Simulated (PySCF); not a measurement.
# C3H3BO3: core binding energies at several levels of theory, part 3 of 4

PySCF 2.14.0. Atoms count from 0. The steps go on from the part before.

## Step 7: Core holes by ΔSCF: HF, X2C

The job: settings as JSON, then the geometry in Å.

```
{"job": {"kind": "xps", "xc": "HF"}, "charge": 0, "multiplicity": 1}
O     -3.432353    -1.288461    -0.565556
C     -2.676745    -0.627500    -1.231830
C     -1.317809    -0.312441    -0.852561
C     -0.165158    -0.031051    -0.569784
B      1.295234     0.300882    -0.193144
O      2.248142    -0.575585    -0.598913
O      1.507506     1.441231     0.511841
H     -2.982561    -0.201304    -2.219019
H      3.149947    -0.353592    -0.349193
H      2.424200     1.626628     0.735922
```

Level: delta-SCF UKS HF, pcX-2 on the ionised atom, pcseg-1 elsewhere, spin-free X2C.

The log of the run:

```text
ground state, core basis on atom 0 (O), 144 functions
  cycle   1  E = -364.60952692  |g| = 9.54e-01
  cycle   2  E = -364.73278999  |g| = 7.17e-01
  cycle   3  E = -364.82263755  |g| = 1.05e-01
  cycle   4  E = -364.82579400  |g| = 4.40e-02
  cycle   5  E = -364.82636459  |g| = 1.32e-02
  cycle   6  E = -364.82644619  |g| = 6.26e-03
  cycle   7  E = -364.82646985  |g| = 3.09e-03
  cycle   8  E = -364.82647443  |g| = 8.90e-04
  cycle   9  E = -364.82647496  |g| = 2.73e-04
  E(ground) = -364.82647496 Eh
hole in O 1s of atom 0
  cycle   1  E = -344.23843160  |g| = 2.19e+00
  cycle   2  E = -344.73395377  |g| = 1.24e+00
  cycle   3  E = -345.07268645  |g| = 1.14e-01
  cycle   4  E = -345.07840078  |g| = 3.26e-02
  cycle   5  E = -345.07927362  |g| = 1.91e-02
  cycle   6  E = -345.07968604  |g| = 8.85e-03
  cycle   7  E = -345.07981219  |g| = 4.23e-03
  cycle   8  E = -345.07986396  |g| = 2.94e-03
  cycle   9  E = -345.07990643  |g| = 2.55e-03
  cycle  10  E = -345.07994429  |g| = 2.41e-03
  cycle  11  E = -345.07998905  |g| = 2.34e-03
  cycle  12  E = -345.08008535  |g| = 2.21e-03
  cycle  13  E = -345.08026875  |g| = 2.04e-03
  cycle  14  E = -345.08028048  |g| = 1.77e-03
  cycle  15  E = -345.08039517  |g| = 1.41e-03
  cycle  16  E = -345.08039356  |g| = 1.93e-03
  cycle  17  E = -345.08041993  |g| = 1.05e-03
  cycle  18  E = -345.08042095  |g| = 1.82e-03
  cycle  19  E = -345.08044202  |g| = 7.47e-04
  cycle  20  E = -345.08044462  |g| = 1.44e-04
  E(ion) = -345.08044462 Eh   <S^2> = 0.8821   hole on atom = 1.000   binding energy = 537.317 eV
ground state, core basis on atom 1 (C), 144 functions
  cycle   1  E = -364.80260483  |g| = 4.72e-02
  cycle   2  E = -364.80279651  |g| = 3.28e-02
  cycle   3  E = -364.80298555  |g| = 4.54e-03
  cycle   4  E = -364.80299056  |g| = 1.18e-03
  cycle   5  E = -364.80299092  |g| = 3.75e-04
  E(ground) = -364.80299092 Eh
hole in C 1s of atom 1
  cycle   1  E = -353.43460787  |g| = 1.48e+00
  cycle   2  E = -353.68193752  |g| = 9.15e-01
  cycle   3  E = -353.94543634  |g| = 2.25e-01
  cycle   4  E = -353.96512083  |g| = 7.19e-02
  cycle   5  E = -353.96797932  |g| = 2.84e-02
  cycle   6  E = -353.96988914  |g| = 2.79e-02
  cycle   7  E = -353.97111070  |g| = 2.86e-02
  cycle   8  E = -353.96782900  |g| = 2.30e-02
  cycle   9  E = -353.96514272  |g| = 1.40e-02
  cycle  10  E = -353.96523239  |g| = 8.20e-03
  cycle  11  E = -353.96547106  |g| = 5.31e-03
  cycle  12  E = -353.96563244  |g| = 3.63e-03
  cycle  13  E = -353.96570589  |g| = 2.32e-03
  cycle  14  E = -353.96573631  |g| = 1.55e-03
  cycle  15  E = -353.96574988  |g| = 1.12e-03
  cycle  16  E = -353.96575456  |g| = 1.02e-03
  cycle  17  E = -353.96576048  |g| = 9.06e-04
  cycle  18  E = -353.96576908  |g| = 7.12e-04
  cycle  19  E = -353.96577862  |g| = 4.76e-04
  E(ion) = -353.96577862 Eh   <S^2> = 0.8604   hole on atom = 1.000   binding energy = 294.896 eV
ground state, core basis on atom 2 (C), 144 functions
  cycle   1  E = -364.80258327  |g| = 3.22e-02
  cycle   2  E = -364.80272124  |g| = 5.49e-03
  cycle   3  E = -364.80272942  |g| = 2.81e-03
  cycle   4  E = -364.80273116  |g| = 7.34e-04
  cycle   5  E = -364.80273133  |g| = 3.37e-04
  E(ground) = -364.80273133 Eh
hole in C 1s of atom 2
  cycle   1  E = -353.54168652  |g| = 1.50e+00
  cycle   2  E = -353.75061397  |g| = 1.01e+00
  cycle   3  E = -354.08106300  |g| = 2.37e-01
  cycle   4  E = -354.10423327  |g| = 6.52e-02
  cycle   5  E = -354.10693330  |g| = 2.95e-02
  cycle   6  E = -354.10847641  |g| = 2.65e-02
  cycle   7  E = -354.11094225  |g| = 2.45e-02
  cycle   8  E = -354.11566577  |g| = 2.15e-02
  cycle   9  E = -354.12065396  |g| = 1.49e-02
  cycle  10  E = -354.12005300  |g| = 1.47e-02
  cycle  11  E = -354.12067951  |g| = 1.21e-02
  cycle  12  E = -354.12120234  |g| = 1.19e-02
  cycle  13  E = -354.12083437  |g| = 1.22e-02
  cycle  14  E = -354.12182875  |g| = 1.16e-02
  cycle  15  E = -354.12391295  |g| = 1.20e-02
  cycle  16  E = -354.12264779  |g| = 1.14e-02
  cycle  17  E = -354.12369612  |g| = 6.78e-03
  cycle  18  E = -354.12429703  |g| = 1.68e-03
  cycle  19  E = -354.12431747  |g| = 1.08e-03
  cycle  20  E = -354.12432567  |g| = 1.54e-04
  E(ion) = -354.12432567 Eh   <S^2> = 1.5043   hole on atom = 1.000   binding energy = 290.574 eV
ground state, core basis on atom 3 (C), 144 functions
  cycle   1  E = -364.80112177  |g| = 2.84e-02
  cycle   2  E = -364.80119350  |g| = 1.23e-02
  cycle   3  E = -364.80122311  |g| = 6.08e-03
  cycle   4  E = -364.80123147  |g| = 5.26e-04
  cycle   5  E = -364.80123155  |g| = 2.61e-04
  E(ground) = -364.80123155 Eh
hole in C 1s of atom 3
  cycle   1  E = -353.54867776  |g| = 1.49e+00
  cycle   2  E = -353.76136435  |g| = 9.92e-01
  cycle   3  E = -354.09191616  |g| = 2.25e-01
  cycle   4  E = -354.11357899  |g| = 5.76e-02
  cycle   5  E = -354.11610629  |g| = 3.07e-02
  cycle   6  E = -354.11756864  |g| = 2.72e-02
  cycle   7  E = -354.12021648  |g| = 2.59e-02
  cycle   8  E = -354.12441374  |g| = 2.41e-02
  cycle   9  E = -354.13173427  |g| = 1.71e-02
  cycle  10  E = -354.13026502  |g| = 2.19e-02
  cycle  11  E = -354.13102076  |g| = 2.07e-02
  cycle  12  E = -354.13182337  |g| = 1.81e-02
  cycle  13  E = -354.12862510  |g| = 2.81e-02
  cycle  14  E = -354.12714943  |g| = 3.25e-02
  cycle  15  E = -354.12736154  |g| = 3.52e-02
  cycle  16  E = -354.12997687  |g| = 2.99e-02
  cycle  17  E = -354.12878875  |g| = 3.11e-02
  cycle  18  E = -354.13277161  |g| = 1.50e-02
  cycle  19  E = -354.13227927  |g| = 1.39e-02
  cycle  20  E = -354.13125510  |g| = 1.22e-02
  cycle  21  E = -354.12608717  |g| = 1.76e-02
  cycle  22  E = -354.12183574  |g| = 4.33e-02
  cycle  23  E = -354.12748195  |g| = 1.29e-02
  cycle  24  E = -354.12748730  |g| = 1.29e-02
  cycle  25  E = -354.12717562  |g| = 1.44e-02
  cycle  26  E = -354.12733698  |g| = 1.33e-02
  cycle  27  E = -354.12737749  |g| = 1.31e-02
  cycle  28  E = -354.12788348  |g| = 1.25e-02
  cycle  29  E = -354.12844963  |g| = 1.06e-02
  cycle  30  E = -354.12902707  |g| = 9.93e-03
  cycle  31  E = -354.12883919  |g| = 1.02e-02
  cycle  32  E = -354.12887101  |g| = 1.08e-02
  cycle  33  E = -354.12873961  |g| = 1.35e-02
  cycle  34  E = -354.12734318  |g| = 1.15e-02
  cycle  35  E = -354.12603507  |g| = 1.17e-02
  cycle  36  E = -354.12799965  |g| = 1.04e-02
  cycle  37  E = -354.12768844  |g| = 9.68e-03
  cycle  38  E = -354.12682298  |g| = 9.62e-03
  cycle  39  E = -354.12675246  |g| = 9.63e-03
  cycle  40  E = -354.12765996  |g| = 9.68e-03
  cycle  41  E = -354.12729134  |g| = 9.77e-03
  cycle  42  E = -354.12718947  |g| = 9.87e-03
  cycle  43  E = -354.12720774  |g| = 9.82e-03
  cycle  44  E = -354.12752966  |g| = 9.61e-03
  cycle  45  E = -354.12652882  |g| = 9.02e-03
  cycle  46  E = -354.12576074  |g| = 1.06e-02
  cycle  47  E = -354.12876093  |g| = 1.01e-02
  cycle  48  E = -354.12747288  |g| = 8.34e-03
  cycle  49  E = -354.12630082  |g| = 1.04e-02
  cycle  50  E = -354.12718187  |g| = 9.63e-03
hole again with damping 0.5
  cycle   1  E = -353.54867776  |g| = 1.49e+00
  cycle   2  E = -353.76136435  |g| = 9.92e-01
  cycle   3  E = -354.11015298  |g| = 8.57e-02
  cycle   4  E = -354.11311152  |g| = 4.78e-02
  cycle   5  E = -354.11446428  |g| = 3.55e-02
  cycle   6  E = -354.11647680  |g| = 2.83e-02
  cycle   7  E = -354.11844904  |g| = 2.67e-02
  cycle   8  E = -354.12223017  |g| = 2.52e-02
  cycle   9  E = -354.12591845  |g| = 2.27e-02
  cycle  10  E = -354.13179977  |g| = 1.73e-02
  cycle  11  E = -354.13126823  |g| = 1.87e-02
  cycle  12  E = -354.13140129  |g| = 1.84e-02
  cycle  13  E = -354.13190392  |g| = 2.16e-02
  cycle  14  E = -354.12981825  |g| = 2.25e-02
  cycle  15  E = -354.12550827  |g| = 2.52e-02
  cycle  16  E = -354.12551997  |g| = 2.56e-02
  cycle  17  E = -354.12273854  |g| = 2.99e-02
  cycle  18  E = -354.13437480  |g| = 2.40e-02
  cycle  19  E = -354.13449728  |g| = 2.21e-02
  cycle  20  E = -354.13364163  |g| = 1.87e-02
  cycle  21  E = -354.13424302  |g| = 1.93e-02
  cycle  22  E = -354.13492186  |g| = 1.87e-02
  cycle  23  E = -354.13648385  |g| = 1.20e-02
  cycle  24  E = -354.13653576  |g| = 7.70e-03
  cycle  25  E = -354.13710889  |g| = 1.97e-03
  cycle  26  E = -354.13709206  |g| = 1.82e-03
  cycle  27  E = -354.13710853  |g| = 1.16e-03
  cycle  28  E = -354.13711752  |g| = 1.64e-04
  E(ion) = -354.13711752 Eh   <S^2> = 1.5638   hole on atom = 1.000   binding energy = 290.185 eV
ground state, core basis on atom 4 (B), 144 functions
  cycle   1  E = -364.79696712  |g| = 3.32e-02
  cycle   2  E = -364.79715321  |g| = 7.36e-03
  cycle   3  E = -364.79716541  |g| = 3.21e-03
  cycle   4  E = -364.79716782  |g| = 8.16e-04
  cycle   5  E = -364.79716803  |g| = 3.51e-04
  E(ground) = -364.79716803 Eh
hole in B 1s of atom 4
  cycle   1  E = -357.10694210  |g| = 1.16e+00
  cycle   2  E = -357.35392839  |g| = 5.48e-01
  cycle   3  E = -357.46543705  |g| = 1.87e-01
  cycle   4  E = -357.48039199  |g| = 4.84e-02
  cycle   5  E = -357.48161443  |g| = 1.61e-02
  cycle   6  E = -357.48187506  |g| = 9.13e-03
  cycle   7  E = -357.48200214  |g| = 4.99e-03
  cycle   8  E = -357.48205757  |g| = 2.81e-03
  cycle   9  E = -357.48207738  |g| = 1.87e-03
  cycle  10  E = -357.48209142  |g| = 1.59e-03
  cycle  11  E = -357.48210039  |g| = 1.54e-03
  cycle  12  E = -357.48210678  |g| = 1.56e-03
  cycle  13  E = -357.48209141  |g| = 1.49e-03
  cycle  14  E = -357.48205351  |g| = 1.30e-03
  cycle  15  E = -357.48203254  |g| = 1.16e-03
  cycle  16  E = -357.48202426  |g| = 1.03e-03
  cycle  17  E = -357.48202248  |g| = 8.85e-04
  cycle  18  E = -357.48202453  |g| = 6.78e-04
  cycle  19  E = -357.48202686  |g| = 5.75e-04
  cycle  20  E = -357.48202872  |g| = 5.03e-04
  cycle  21  E = -357.48203123  |g| = 4.23e-04
  E(ion) = -357.48203123 Eh   <S^2> = 0.7774   hole on atom = 1.000   binding energy = 199.055 eV
ground state, core basis on atom 5 (O), 144 functions
  cycle   1  E = -364.82676780  |g| = 3.41e-02
  cycle   2  E = -364.82684659  |g| = 7.75e-03
  cycle   3  E = -364.82685389  |g| = 4.59e-03
  cycle   4  E = -364.82685775  |g| = 4.97e-04
  E(ground) = -364.82685775 Eh
hole in O 1s of atom 5
  cycle   1  E = -344.21234265  |g| = 2.20e+00
  cycle   2  E = -344.74672226  |g| = 1.11e+00
  cycle   3  E = -345.00237142  |g| = 1.04e-01
  cycle   4  E = -345.00542778  |g| = 3.34e-02
  cycle   5  E = -345.00593483  |g| = 1.55e-02
  cycle   6  E = -345.00614574  |g| = 6.52e-03
  cycle   7  E = -345.00618456  |g| = 3.15e-03
  cycle   8  E = -345.00619241  |g| = 9.65e-04
  cycle   9  E = -345.00619374  |g| = 4.22e-04
  E(ion) = -345.00619374 Eh   <S^2> = 0.7671   hole on atom = 1.000   binding energy = 539.348 eV
```

Run time: 37 s. Hardware: 1 thread of Arm Neoverse V2, shared host; peak memory 0.52 GiB.

The holes in one table. −ε is the ground-state orbital energy:

| hole | stands for | environment | ΔSCF (eV) | −ε (eV) | ⟨S²⟩ |
| --- | --- | --- | --- | --- | --- |
| O1s on O0 | O0 | aldehyde oxygen | 537.32 (doubtful) | 560.2 | 0.882 |
| C1s on C1 | C1 | aldehyde carbonyl carbon | 294.90 (doubtful) | 309.4 | 0.860 |
| C1s on C2 | C2 | alkyne carbon | 290.57 (doubtful) | 306.4 | 1.504 |
| C1s on C3 | C3 | alkyne carbon | 290.19 (doubtful) | 306.2 | 1.564 |
| B1s on B4 | B4 | boron bonded to C, 2 O | 199.06 | 209.3 | 0.777 |
| O1s on O5 | O5, O6 | oxygen bonded to B, H | 539.35 | 560.9 | 0.767 |

Each hole run stands for the others of its class of like atoms.

Doubtful: the ion did not converge, its hole moved, or its ⟨S²⟩ is well above 0.75.

## Step 8: Core-electron binding energies: SCAN, X2C

Settings changed since step 7:

```diff
@@ -1,2 +1,2 @@
-{"job": {"kind": "xps", "xc": "HF"}, "charge": 0, "multiplicity": 1}
+{"job": {"kind": "xps", "basis": "pcX-1"}, "charge": 0, "multiplicity": 1}
 O     -3.432353    -1.288461    -0.565556
```

Level: delta-SCF UKS SCAN, pcX-1 on the ionised atom, pcseg-1 elsewhere, spin-free X2C.

The log of the run:

```text
ground state, core basis on atom 0 (O), 123 functions
  cycle   1  E = -366.40886207  |g| = 1.14e+00
  cycle   2  E = -365.42887044  |g| = 2.45e+00
  cycle   3  E = -366.58902831  |g| = 5.37e-01
  cycle   4  E = -366.65008093  |g| = 1.27e-01
  cycle   5  E = -366.64988285  |g| = 1.15e-01
  cycle   6  E = -366.65309725  |g| = 3.86e-02
  cycle   7  E = -366.65346015  |g| = 8.81e-03
  cycle   8  E = -366.65348040  |g| = 3.32e-03
  cycle   9  E = -366.65348382  |g| = 5.46e-04
  cycle  10  E = -366.65348391  |g| = 1.08e-04
  E(ground) = -366.66806541 Eh
hole in O 1s of atom 0
  cycle   1  E = -346.05113134  |g| = 2.21e+00
  cycle   2  E = -343.91942730  |g| = 2.52e+00
  cycle   3  E = -345.68019215  |g| = 1.39e+00
  cycle   4  E = -346.66896919  |g| = 6.72e-01
  cycle   5  E = -346.78568127  |g| = 4.22e-01
  cycle   6  E = -346.85522640  |g| = 2.07e-01
  cycle   7  E = -346.87707161  |g| = 7.12e-02
  cycle   8  E = -346.88032921  |g| = 1.07e-02
  cycle   9  E = -346.88038761  |g| = 3.61e-03
  cycle  10  E = -346.88039567  |g| = 1.54e-03
  cycle  11  E = -346.88039926  |g| = 7.50e-04
  cycle  12  E = -346.88040072  |g| = 5.45e-04
  cycle  13  E = -346.88040164  |g| = 3.87e-04
  E(ion) = -346.89713725 Eh   <S^2> = 0.7711   hole on atom = 1.000   binding energy = 537.994 eV
ground state, core basis on atom 1 (C), 123 functions
  cycle   1  E = -366.65266932  |g| = 2.99e-02
  cycle   2  E = -366.65244167  |g| = 4.26e-02
  cycle   3  E = -366.65276815  |g| = 1.80e-02
  cycle   4  E = -366.65282953  |g| = 5.15e-03
  cycle   5  E = -366.65283279  |g| = 2.29e-03
  cycle   6  E = -366.65283556  |g| = 9.58e-04
  cycle   7  E = -366.65283400  |g| = 7.48e-05
  E(ground) = -366.66926796 Eh
hole in C 1s of atom 1
  cycle   1  E = -355.29648357  |g| = 1.49e+00
  cycle   2  E = -352.42887262  |g| = 2.43e+00
  cycle   3  E = -354.34752934  |g| = 1.63e+00
  cycle   4  E = -355.67171783  |g| = 6.29e-01
  cycle   5  E = -355.65588673  |g| = 5.97e-01
  cycle   6  E = -355.83471126  |g| = 1.35e-01
  cycle   7  E = -355.84124618  |g| = 8.23e-02
  cycle   8  E = -355.84441676  |g| = 2.74e-02
  cycle   9  E = -355.84473635  |g| = 1.14e-02
  cycle  10  E = -355.84485281  |g| = 4.15e-03
  cycle  11  E = -355.84490801  |g| = 4.47e-03
  cycle  12  E = -355.84496219  |g| = 3.88e-03
  cycle  13  E = -355.84504037  |g| = 3.37e-03
  cycle  14  E = -355.84511939  |g| = 2.83e-03
  cycle  15  E = -355.84516839  |g| = 2.64e-03
  cycle  16  E = -355.84520467  |g| = 1.70e-03
  cycle  17  E = -355.84523536  |g| = 1.53e-03
  cycle  18  E = -355.84523287  |g| = 9.47e-04
  cycle  19  E = -355.84523610  |g| = 1.09e-03
  cycle  20  E = -355.84523595  |g| = 4.43e-04
  E(ion) = -355.86037930 Eh   <S^2> = 0.8516   hole on atom = 1.000   binding energy = 294.125 eV
ground state, core basis on atom 2 (C), 123 functions
  cycle   1  E = -366.65376814  |g| = 4.76e-02
  cycle   2  E = -366.65222068  |g| = 9.27e-02
  cycle   3  E = -366.65403730  |g| = 2.79e-02
  cycle   4  E = -366.65425028  |g| = 5.24e-03
  cycle   5  E = -366.65425420  |g| = 3.99e-03
  cycle   6  E = -366.65425694  |g| = 9.63e-04
  cycle   7  E = -366.65425833  |g| = 1.21e-04
  E(ground) = -366.67198327 Eh
hole in C 1s of atom 2
  cycle   1  E = -355.38754359  |g| = 1.51e+00
  cycle   2  E = -352.18912719  |g| = 2.65e+00
  cycle   3  E = -355.58562182  |g| = 9.23e-01
  cycle   4  E = -355.79367013  |g| = 5.99e-01
  cycle   5  E = -355.88262842  |g| = 4.07e-01
  cycle   6  E = -355.95562756  |g| = 9.11e-02
  cycle   7  E = -355.95874902  |g| = 4.24e-02
  cycle   8  E = -355.95954881  |g| = 1.85e-02
  cycle   9  E = -355.95992457  |g| = 8.90e-03
  cycle  10  E = -355.96012211  |g| = 5.60e-03
  cycle  11  E = -355.96023018  |g| = 2.37e-03
  cycle  12  E = -355.96024245  |g| = 1.66e-03
  cycle  13  E = -355.96024492  |g| = 1.43e-03
  cycle  14  E = -355.96024643  |g| = 4.85e-04
  E(ion) = -355.97637359 Eh   <S^2> = 0.8546   hole on atom = 1.000   binding energy = 291.042 eV
ground state, core basis on atom 3 (C), 123 functions
  cycle   1  E = -366.65337900  |g| = 6.19e-02
  cycle   2  E = -366.64587003  |g| = 1.78e-01
  cycle   3  E = -366.65423467  |g| = 1.29e-02
  cycle   4  E = -366.65427747  |g| = 5.95e-03
  cycle   5  E = -366.65428210  |g| = 4.24e-03
  cycle   6  E = -366.65428472  |g| = 4.86e-04
  E(ground) = -366.67178911 Eh
hole in C 1s of atom 3
  cycle   1  E = -355.39471356  |g| = 1.51e+00
  cycle   2  E = -351.84189024  |g| = 2.68e+00
  cycle   3  E = -354.75243969  |g| = 1.40e+00
  cycle   4  E = -355.89118976  |g| = 4.09e-01
  cycle   5  E = -355.87634705  |g| = 4.67e-01
  cycle   6  E = -355.95726253  |g| = 1.52e-01
  cycle   7  E = -355.96678069  |g| = 5.46e-02
  cycle   8  E = -355.96831718  |g| = 1.08e-02
  cycle   9  E = -355.96860004  |g| = 7.33e-03
  cycle  10  E = -355.96873061  |g| = 6.38e-03
  cycle  11  E = -355.96879846  |g| = 3.01e-03
  cycle  12  E = -355.96881455  |g| = 1.52e-03
  cycle  13  E = -355.96881991  |g| = 1.04e-03
  cycle  14  E = -355.96882133  |g| = 8.03e-04
  cycle  15  E = -355.96882308  |g| = 4.50e-04
  E(ion) = -355.98419307 Eh   <S^2> = 0.8800   hole on atom = 1.000   binding energy = 290.824 eV
ground state, core basis on atom 4 (B), 123 functions
  cycle   1  E = -366.65104580  |g| = 3.96e-02
  cycle   2  E = -366.64858121  |g| = 9.97e-02
  cycle   3  E = -366.65131150  |g| = 1.40e-02
  cycle   4  E = -366.65135832  |g| = 5.96e-03
  cycle   5  E = -366.65136495  |g| = 1.17e-03
  cycle   6  E = -366.65136453  |g| = 5.70e-04
  cycle   7  E = -366.65136502  |g| = 2.41e-04
  E(ground) = -366.66893220 Eh
hole in B 1s of atom 4
  cycle   1  E = -358.97313624  |g| = 1.17e+00
  cycle   2  E = -356.01753224  |g| = 2.25e+00
  cycle   3  E = -358.49827349  |g| = 1.20e+00
  cycle   4  E = -359.31003921  |g| = 2.99e-01
  cycle   5  E = -359.32670898  |g| = 2.45e-01
  cycle   6  E = -359.35284283  |g| = 1.24e-01
  cycle   7  E = -359.35930888  |g| = 3.44e-02
  cycle   8  E = -359.35983681  |g| = 1.85e-02
  cycle   9  E = -359.36000920  |g| = 4.92e-03
  cycle  10  E = -359.36003041  |g| = 2.23e-03
  cycle  11  E = -359.36003799  |g| = 1.75e-03
  cycle  12  E = -359.36004300  |g| = 1.07e-03
  cycle  13  E = -359.36004403  |g| = 6.63e-04
  cycle  14  E = -359.36004548  |g| = 7.00e-04
  cycle  15  E = -359.36004613  |g| = 2.79e-04
  E(ion) = -359.37826186 Eh   <S^2> = 0.7797   hole on atom = 1.000   binding energy = 198.389 eV
ground state, core basis on atom 5 (O), 123 functions
  cycle   1  E = -366.65305290  |g| = 2.75e-02
  cycle   2  E = -366.65285913  |g| = 3.30e-02
  cycle   3  E = -366.65298483  |g| = 2.19e-02
  cycle   4  E = -366.65309619  |g| = 9.16e-03
  cycle   5  E = -366.65311471  |g| = 1.57e-03
  cycle   6  E = -366.65311552  |g| = 4.90e-04
  E(ground) = -366.66727708 Eh
hole in O 1s of atom 5
  cycle   1  E = -346.01796197  |g| = 2.21e+00
  cycle   2  E = -342.96679261  |g| = 2.72e+00
  cycle   3  E = -345.40839441  |g| = 1.52e+00
  cycle   4  E = -346.59253775  |g| = 6.75e-01
  cycle   5  E = -346.74670636  |g| = 3.31e-01
  cycle   6  E = -346.77394820  |g| = 2.68e-01
  cycle   7  E = -346.80991806  |g| = 5.21e-02
  cycle   8  E = -346.81120722  |g| = 1.69e-02
  cycle   9  E = -346.81130175  |g| = 8.15e-03
  cycle  10  E = -346.81133021  |g| = 2.62e-03
  cycle  11  E = -346.81133205  |g| = 1.08e-03
  cycle  12  E = -346.81133265  |g| = 3.31e-04
  E(ion) = -346.82739432 Eh   <S^2> = 0.7606   hole on atom = 1.000   binding energy = 539.871 eV
```

It took 23 s on 1 thread of Arm Neoverse V2, shared host; peak memory 0.52 GiB.

The holes in one table. −ε is the ground-state orbital energy:

| hole | stands for | environment | ΔSCF (eV) | −ε (eV) | ⟨S²⟩ |
| --- | --- | --- | --- | --- | --- |
| O1s on O0 | O0 | aldehyde oxygen | 537.99 | 516.6 | 0.771 |
| C1s on C1 | C1 | aldehyde carbonyl carbon | 294.12 (doubtful) | 276.7 | 0.852 |
| C1s on C2 | C2 | alkyne carbon | 291.04 (doubtful) | 274.2 | 0.855 |
| C1s on C3 | C3 | alkyne carbon | 290.82 (doubtful) | 274.0 | 0.880 |
| B1s on B4 | B4 | boron bonded to C, 2 O | 198.39 | 182.0 | 0.780 |
| O1s on O5 | O5, O6 | oxygen bonded to B, H | 539.87 | 517.5 | 0.761 |

Each hole run stands for the others of its class of like atoms.

Doubtful: the ion did not converge, its hole moved, or its ⟨S²⟩ is well above 0.75.

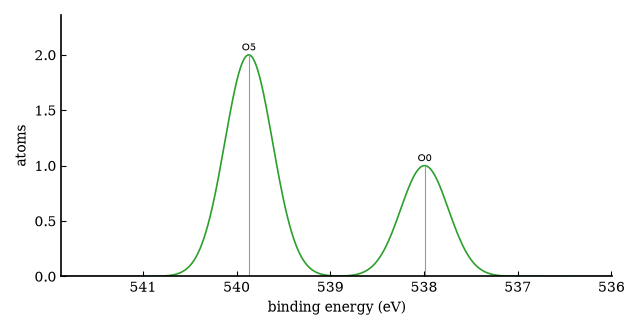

The O1s photoelectron lines, weighted by the number of atoms. Lines are broadened to a width of 0.60 eV (Gaussian).

(Continued in part 4 of 4.)
